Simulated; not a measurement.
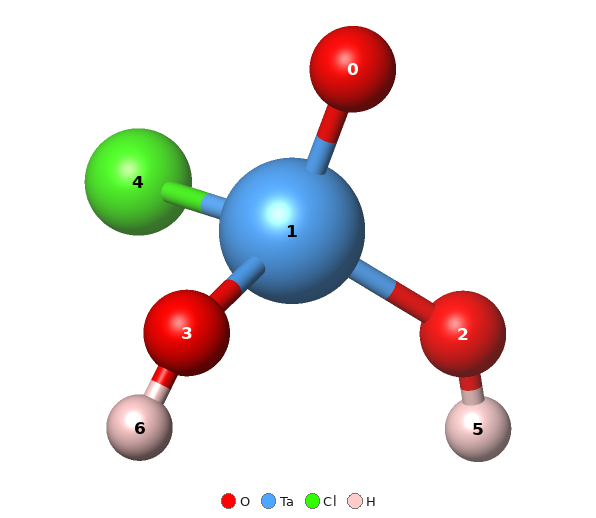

The structure as it stands in the input. Atoms are numbered from 0, in the order of the input.

Input file:

```yaml
crystal:
  periodic: [false, false, false]
  atoms:
    - {symbol: O, position_ang: [-1.098792, -1.848523, 0.156318]}
    - {symbol: Ta, position_ang: [-0.398705, -0.286119, 0.099407]}
    - {symbol: O, position_ang: [1.094449, -0.321377, 1.269784]}
    - {symbol: O, position_ang: [0.087620, 0.021428, -1.708760]}
    - {symbol: Cl, position_ang: [-1.924997, 1.304923, 0.798390]}
    - {symbol: H, position_ang: [1.768009, 0.320518, 1.494351]}
    - {symbol: H, position_ang: [0.533616, 0.741048, -2.155289]}
basis:
  gaussian: {orbitals: def2-SVP}
hamiltonian: {xc: {name: PBE}, dispersion: d3bjatm}
md: {timestep: 0.5 fs, n_steps: 30, ensemble: nve, temperature: 1000, initial_velocities: maxwell_boltzmann, seed: 592}
```

Command:

```sh
dft run in.yaml --threads 4 --pin off --events-out ev --progress --plain --max-ram 10444MiB
```

What the program printed (its end):

```
mean field -20235.08254321 eV, -743.6255676313 hartree, gradient 6.4e-6 eV, S^2 0.000000; 1 other end points of the search recorded, 0 dependent functions left out
the calculation of the forces begins
reference -20235.08260513 eV, -743.6255699069 hartree; 28, 28 occupied and 74, 74 virtual orbitals, 1044 factors
md step    30: t =    15.00 fs  T =   359.4 K  F+E_penalty+E_count = -20235.23043613 eV  E_kin = 0.232249 eV  conserved = -20234.99818679 eV  (31 SCF iters)
Total energy: -20235.23049805 eV, -743.6310048715 hartree
Atom 0 at    -1.206944    -1.838166     0.147525 Å, force     0.589506     0.964313    -0.015349 eV/Å
Atom 1 at    -0.406826    -0.275496     0.105923 Å, force     1.127625    -1.739282     0.139401 eV/Å
Atom 2 at     1.225490    -0.302543     1.299741 Å, force    -0.604388     0.411113    -2.320415 eV/Å
Atom 3 at     0.176382    -0.000795    -1.738539 Å, force     0.285115     0.777273     0.654355 eV/Å
Atom 4 at    -1.940214     1.252821     0.787377 Å, force    -0.575809     0.715075     0.269126 eV/Å
Atom 5 at     1.885041     0.005043     0.592447 Å, force    -0.337422    -0.348636     1.338054 eV/Å
Atom 6 at     0.637342     0.871339    -1.898950 Å, force    -0.484626    -0.779856    -0.065171 eV/Å
Dipole moment:     0.565569     0.714775    -0.326257 e Å
```

Self-consistency was reached.

Cost: a run of the calculation behind this (7 atoms in its input) took 36 s of wall time on 4 threads of Arm Neoverse V1. The host was shared, so the time is rough. The program was a development build.
